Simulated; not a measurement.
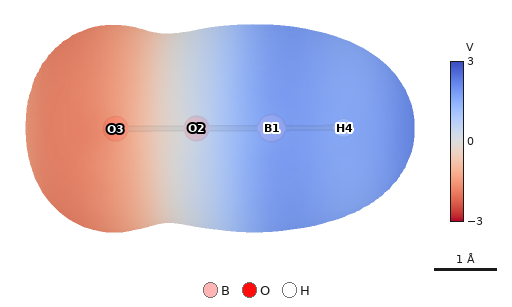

Figure 1: BHO2 (SMILES B=[O+][O-]). The molecular electrostatic potential painted on the density surface at 0.002 e/bohr³, seen across its widest extent; the colour scale runs from red (negative) to blue (positive).

Geometry: BLYP-D3(BJ)/def2-SVP.

Computed with isolated molecule in a Gaussian basis; Kohn-Sham density functional theory, functional PBE0.

```yaml
atoms:
  - { symbol: B, position_ang: [0.0000, 0.0000, -0.6520] }
  - { symbol: O, position_ang: [0.0000, 0.0000, 0.5779] }
  - { symbol: O, position_ang: [0.0000, 0.0000, 1.9056] }
  - { symbol: H, position_ang: [0.0000, 0.0000, -1.8314] }
```

**Where is the surface potential most negative and most positive?**

The most negative region (about −1.8 V) lies over O3, the most positive (about +2.1 V) over H4. O3 is a likely acceptor of a hydrogen bond.

**What dipole moment does the calculation give?**

Its dipole moment is 4.77 D.

The run behind this (4 atoms in its input) took 2 s of wall time on one thread of Arm Neoverse V1. Command: `dft run input.yaml --threads 1 --pin off --max-ram 2610MiB --events-out events.jsonl --progress --plain --runs-dir runs`. The host was shared, so the time is rough. The program was a development build.
